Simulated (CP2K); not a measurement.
# SiCl (SMILES [Si]Cl): levels of theory compared

We compute a comparison of 3 runs (PM3, GFN1-xTB, PM6) of SiCl. 

The results are computed with CP2K 2026.2.

9 further runs of the same task are left out: 8 that didn't finish, 1 set aside as unsound or not needed. Runs told in other sessions of the task aren't counted.

## (1) Starting point

The species is SiCl (2 atoms), meant as a doublet with charge 0. SMILES: `[Si]Cl`. The Si1–Cl2 distance was set to 3.722 Å, away from the relaxed value.

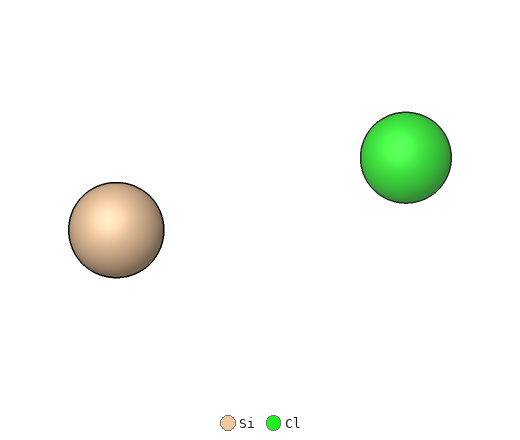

Viewed from a chosen angle; silicon light orange, chlorine green.

## (2) The energy at PM3 (run 1)

Input file molecule.pdb:

```
HETATM    1 Si   MOL A   1       2.293  -0.764   1.176  1.00  0.00          SI
HETATM    2 Cl   MOL A   1      -0.882   0.294  -0.452  1.00  0.00          CL
END
```

Input file molecule.inp:

```
&GLOBAL
 PROJECT_NAME molecule
 RUN_TYPE ENERGY
 PRINT_LEVEL MEDIUM
&END GLOBAL

&FORCE_EVAL
 METHOD QUICKSTEP
 &DFT
  MULTIPLICITY 2
  UKS T
  &QS
   METHOD PM3
   EPS_DEFAULT 1.0E-10
   &SE
    &COULOMB
     CUTOFF [angstrom] 50
     RC_RANGE [angstrom] 0
    &END COULOMB
    &EXCHANGE
     CUTOFF [angstrom] 50
     RC_RANGE [angstrom] 0
    &END EXCHANGE
   &END SE
  &END QS
  &POISSON
   PERIODIC NONE
   POISSON_SOLVER ANALYTIC
  &END POISSON
  &SCF
   SCF_GUESS ATOMIC
   EPS_SCF 1.0E-06
   MAX_SCF 150
   ADDED_MOS 4
   &DIAGONALIZATION
    ALGORITHM STANDARD
   &END DIAGONALIZATION
   &MIXING
    METHOD DIRECT_P_MIXING
    ALPHA 0.4
   &END MIXING
  &END SCF
  &PRINT
   &MOMENTS
    PERIODIC F
    REFERENCE COM
    MAX_MOMENT 1
   &END MOMENTS
   &MO ON
    ENERGIES T
    OCCUPATION_NUMBERS T
    NDIGITS 6
    &EACH
     QS_SCF 0
    &END EACH
    ADD_LAST NUMERIC
   &END MO
   &HIRSHFELD OFF
   &END HIRSHFELD
  &END PRINT
 &END DFT
 ! structure
 &SUBSYS
  &CELL
   ABC 13.2 11.1 11.6
   PERIODIC NONE
  &END CELL
  &TOPOLOGY
   COORD_FILE_NAME molecule.pdb
   COORD_FILE_FORMAT PDB
   CONN_FILE_FORMAT OFF
   &CENTER_COORDINATES
   &END CENTER_COORDINATES
  &END TOPOLOGY
 &END SUBSYS
&END FORCE_EVAL
```

The run is started by

```
$ OMP_NUM_THREADS=1 cp2k.psmp -i molecule.inp > molecule.out 2>&1
```

Standard output:

```text
CP2K| version string:                                       CP2K version 2026.2
[...]
 GLOBAL| Method name                                                        CP2K
[...]
 GLOBAL| Run type                                                         ENERGY
[...]
 *** WARNING in qs_environment.F:2191 :: More ADDED_MOs requested for beta ***
 *** spin than available.                                                  ***
[...]
                             - Atoms:                                          2
[...]
                             - Spherical basis functions:                      8
[...]
 Number of electrons:                                                          6
[...]
     1 P_Mix/Diag. 0.40E+00    0.0     0.49998819       -13.2033996209 -1.32E+01
[...]
    75 DIIS/Diag.  0.18E-06    0.0     0.00000055       -14.0863047167 -2.31E-11
  *** SCF run converged in    75 steps ***
  Core-core repulsion energy [eV]:                             96.78103127605689
  Core Hamiltonian energy [eV]:                              -578.47750250726824
  Two-electron integral energy [eV]:                          196.77725293147137
  Electronic energy [eV]:                                    -480.08887604153250
  Total energy [eV]:                                         -383.30784476547558
  Atomic reference energy [eV]:                               388.94052216840737
  Heat of formation [kcal/mol]:                               129.89263696333407
[...]
 SE_DIPOLE| Moment [Debye]         -4.39535237       1.46465600      -2.25374288
 SE_DIPOLE| Derivative [a.u.]       0.00000000       0.00000000       0.00000000
 ENERGY| Total FORCE_EVAL ( QS ) energy [hartree]            -14.086304716660766
[...]
```

Run time: 0.28 s. Hardware: 1 thread of Arm Neoverse V2, shared host.

## (3) The energy at GFN1-xTB (run 2)

Input file qs.inp:

```
&GLOBAL
   PROJECT qs
   RUN_TYPE ENERGY
   PRINT_LEVEL MEDIUM
&END GLOBAL

&FORCE_EVAL
   METHOD QS
   &DFT
      MULTIPLICITY 2
      LSD T
      &QS
         METHOD XTB
         EPS_DEFAULT 1.0E-10
         &XTB
            GFN_TYPE 1
            CHECK_ATOMIC_CHARGES F
         &END XTB
      &END QS
      &POISSON
         PERIODIC NONE
         POISSON_SOLVER ANALYTIC
      &END POISSON
      &SCF
         SCF_GUESS ATOMIC
         EPS_SCF 1.0E-06
         MAX_SCF 30
         &OT
            MINIMIZER DIIS
            PRECONDITIONER FULL_SINGLE_INVERSE
         &END OT
         &OUTER_SCF
            EPS_SCF 1.0E-06
            MAX_SCF 10
         &END OUTER_SCF
      &END SCF
      &PRINT
         &MOMENTS
            PERIODIC F
            REFERENCE COM
            MAX_MOMENT 1
         &END MOMENTS
         &MO_CUBES
            NLUMO 5
            NHOMO -1
            WRITE_CUBE F
         &END MO_CUBES
         &HIRSHFELD OFF
         &END HIRSHFELD
      &END PRINT
   &END DFT
   &SUBSYS
      &CELL
         ABC 11.2 9.1 9.6
         PERIODIC NONE
      &END CELL
      &COORD
         Si     7.187257     4.021412     5.613816
         Cl     4.012742     5.078588     3.986184
      &END COORD
   &END SUBSYS
&END FORCE_EVAL
```

The run is started by

```
$ OMP_NUM_THREADS=1 cp2k.psmp -i qs.inp > qs.out 2>&1
```

Standard output:

```text
CP2K| version string:                                       CP2K version 2026.2
[...]
 GLOBAL| Method name                                                        CP2K
[...]
 GLOBAL| Run type                                                         ENERGY
[...]
                             - Atoms:                                          2
[...]
                             - Spherical basis functions:                     18
[...]
 Number of electrons:                                                          6
[...]
     1 OT DIIS     0.80E-01    0.0     0.01943425        -5.8640291985 -5.86E+00
[...]
    21 OT DIIS     0.80E-01    0.0     0.00000099        -5.8888246675 -2.18E-10
  *** SCF run converged in    21 steps ***
[...]
 TB_DIPOLE| Moment [Debye]         10.53260528      -3.50756494       5.40025969
 TB_DIPOLE| Derivative [a.u.]       0.00000000       0.00000000       0.00000000
[...]
 ENERGY| Total FORCE_EVAL ( QS ) energy [hartree]             -5.888824667451308
[...]
```

Wall time 0.42 s (1 thread of Arm Neoverse V2, shared host).

## (4) The energy at PM6 (run 3)

Input file qs.inp:

```
&FORCE_EVAL
  METHOD Quickstep
  &DFT
    CHARGE 0
    MULTIPLICITY 2
    UKS T
    &QS
      METHOD PM6
      EPS_DEFAULT 1.0E-10
      &SE
        &COULOMB
          CUTOFF [angstrom] 50
          RC_RANGE [angstrom] 0
        &END COULOMB
        &EXCHANGE
          CUTOFF [angstrom] 50
          RC_RANGE [angstrom] 0
        &END EXCHANGE
      &END SE
    &END QS
    # isolated system
    &POISSON
      PERIODIC NONE
      POISSON_SOLVER ANALYTIC
    &END POISSON
    # SCF settings
    &SCF
      SCF_GUESS ATOMIC
      EPS_SCF 1.0E-06
      MAX_SCF 100
      ADDED_MOS 8
      &DIAGONALIZATION
        ALGORITHM STANDARD
      &END DIAGONALIZATION
      &MIXING
        METHOD DIRECT_P_MIXING
        ALPHA 0.4
      &END MIXING
    &END SCF
    # extra output
    &PRINT
      &MOMENTS
        PERIODIC F
        REFERENCE COM
        MAX_MOMENT 1
      &END MOMENTS
      &MO ON
        ENERGIES T
        OCCUPATION_NUMBERS T
        NDIGITS 6
        &EACH
          QS_SCF 0
        &END EACH
        ADD_LAST NUMERIC
      &END MO
      &HIRSHFELD OFF
      &END HIRSHFELD
    &END PRINT
  &END DFT
  # atoms, cell and kinds
  &SUBSYS
    &CELL
      ABC [angstrom] 19.2 17.1 17.6
      PERIODIC NONE
    &END CELL
    &COORD
      Si     2.292705    -0.763516     1.175512
      Cl    -0.881810     0.293660    -0.452120
    &END COORD
    &TOPOLOGY
      &CENTER_COORDINATES
      &END CENTER_COORDINATES
    &END TOPOLOGY
  &END SUBSYS
&END FORCE_EVAL

&GLOBAL
  PROJECT_NAME qs
  RUN_TYPE ENERGY
  PRINT_LEVEL MEDIUM
&END GLOBAL
```

The run is started by

```
$ OMP_NUM_THREADS=1 cp2k.psmp -i qs.inp > qs.out 2>&1
```

Standard output:

```text
CP2K| version string:                                       CP2K version 2026.2
[...]
 GLOBAL| Method name                                                        CP2K
[...]
 GLOBAL| Run type                                                         ENERGY
[...]
                             - Atoms:                                          2
[...]
                             - Spherical basis functions:                     18
[...]
 Number of electrons:                                                          6
[...]
     1 P_Mix/Diag. 0.40E+00    0.0     0.49997446       -11.1083556727 -1.11E+01
[...]
    32 DIIS/Diag.  0.21E-06    0.0     0.00000015       -11.8391823705 -1.97E-12
  *** SCF run converged in    32 steps ***
  Core-core repulsion energy [eV]:                             95.14962196189170
  Core Hamiltonian energy [eV]:                              -515.52646642716172
  Two-electron integral energy [eV]:                          196.43261686751831
  Electronic energy [eV]:                                    -417.31015799340258
  Total energy [eV]:                                         -322.16053603151090
  Atomic reference energy [eV]:                               327.29500366840745
  Heat of formation [kcal/mol]:                               118.40364591308776
[...]
 SE_DIPOLE| Moment [Debye]         -9.97394020       3.32151847      -5.11382187
 SE_DIPOLE| Derivative [a.u.]       0.00000000       0.00000000       0.00000000
 ENERGY| Total FORCE_EVAL ( QS ) energy [hartree]            -11.839182370502254
[...]
```

It took 0.2 s on 1 thread of Arm Neoverse V2, shared host.

## (5) The series

```csv
run,level,iteration cap,solver,energy (Eh),dipole moment (D),HOMO energy (eV),LUMO energy (eV),wall time
1,PM3,150,DIAG,-14.086305,5.15,-7.85,-3.49,0.28 s
2,GFN1-xTB,30,OT,-5.888825,12.35,-10.42,–,0.42 s
3,PM6,100,DIAG,-11.839182,11.69,-8.09,-3.52,0.2 s
```

## (6) What came out

| quantity | value |
| --- | --- |
| run 3: total energy | -11.83918 Eh |
| run 3: dipole moment | 11.69 D |
| run 3: HOMO energy (highest over α and β) | -8.09 eV |
| run 3: LUMO energy (lowest over α and β) | -3.52 eV |
| run 3: heat of formation | 118.4 kcal/mol |

The dipole moment (its size) runs from 5.15 D (PM3) to 12.35 D (GFN1-xTB). Some of these are taken from atomic charges alone. Force-field and semi-empirical energies have zeros of their own, so their totals don't compare. All runs together took 0.9 s, the longest 0.42 s.
